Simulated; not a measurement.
# Ta2N: the cost of one run

Computed with an electronic-structure code (DFT PBE+D3(BJ), scalar-relativistic, plane waves, PAW, unless a step's input says otherwise).

## (1) The system as given

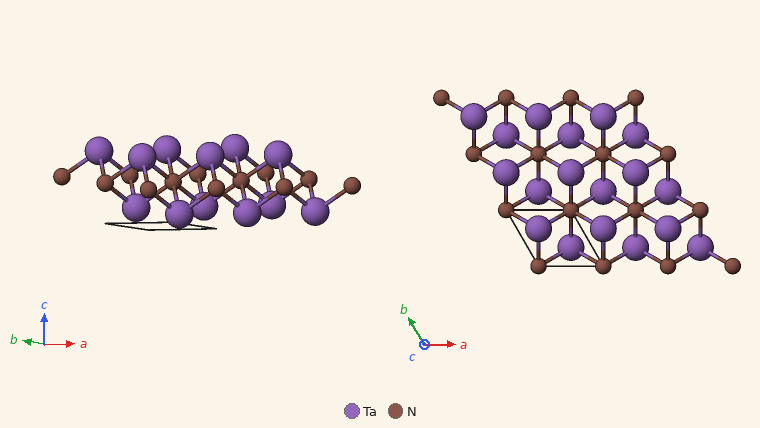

Start, viewed from the side (left, normal up) and from above (right); tantalum purple, nitrogen brown; 3×3 surface cells (two deep in side views), with atoms on the cell's edges repeated; the outline under the slab is one cell, and the vacuum is left out.

Structure file:

```
CELL_PARAMETERS angstrom
3.18080 0.00000 0.00000
-1.59040 2.75465 0.00000
0.00000 0.00000 22.56523
ATOMIC_POSITIONS crystal
Ta 0.33333 0.66667 0.55684
Ta 0.66667 0.33333 0.44316
N 0.00000 0.00000 0.50000
```

Free-standing sheet.

## (2) Relaxing the sheet and its cell in the plane

input.yaml reads:

```yaml
crystal:
  lattice:
    - [3.1808, 0.0, 0.0]
    - [-1.5904, 2.7546536, 0.0]
    - [0.0, 0.0, 22.5652321797]
  atoms:
    - { symbol: Ta, position: [0.33333333, 0.66666667, 0.5568403675] }
    - { symbol: Ta, position: [0.66666667, 0.33333333, 0.4431596325] }
    - { symbol: "N", position: [0.0, 0.0, 0.5] }
basis:
  ecutwfc: 420.0
  fft_grid_basis: typed
kpoints:
  mp_grid: { grid: [12, 12, 1] }
hamiltonian:
  xc: pbe
  dispersion: d3bj
  pseudopotentials: { kind: paw }
scf:
  occupations: { method: gaussian, width: 0.05 }
output:
  forces: true
  eigenvalues: true
  stress: true
efield:
  axis: 3
  dipole_correction: true
  ramp_width: 0.04
relax:
  adjacent_minimum: "off"
  f_tol: 0.02
  max_steps: 60
  cell: { fix: [c, alpha, beta], stress_tol: 0.05 }
```

Started as:

```sh
> dft run input.yaml --threads 4 --pin off --max-ram 8847MiB --backend cpu --events-out ev --progress --plain --runs-dir out
```

What time and memory should one allow on 4 threads of Arm Neoverse V2, shared host?

About 13 s, with a peak of 0.49 GiB.
